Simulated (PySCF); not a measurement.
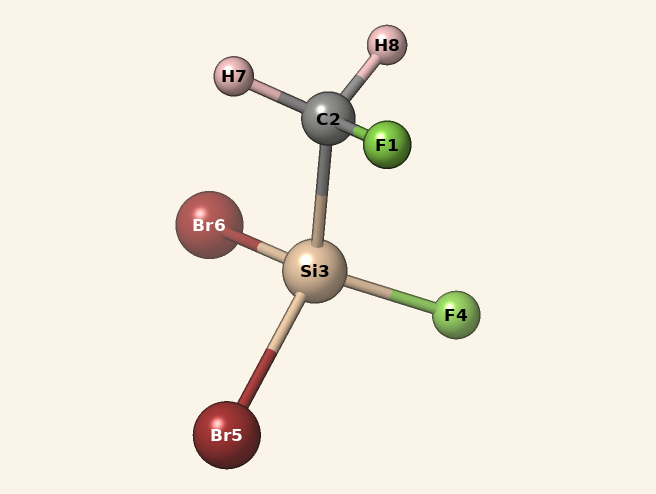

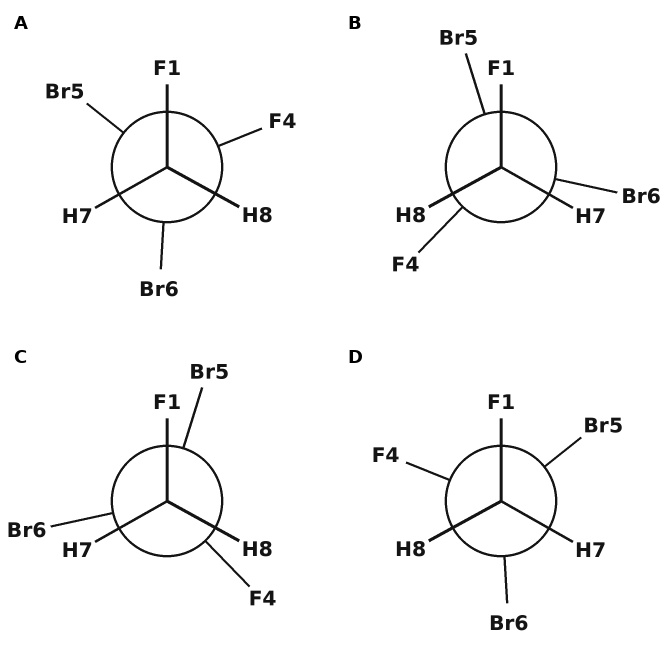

Distant atoms are faded towards the background colour. Bonds that would overlap in a projection are set slightly apart. The geometry was computed by an optimisation with GFN2-xTB. No frequency run is at hand to confirm it as a minimum.

Which Newman projection shows the view along C2–Si3, with C2 in front?

Answer. D. The torsion angle F1–C2–Si3–Br5 is 52°, synclinal (gauche).

The TDDFT wB97X-D/def2-SVPD run behind this (8 atoms in its input) took 46 s on one thread of Arm Neoverse V1, with a peak memory of 0.86 GiB. The host was shared, so the time is rough.
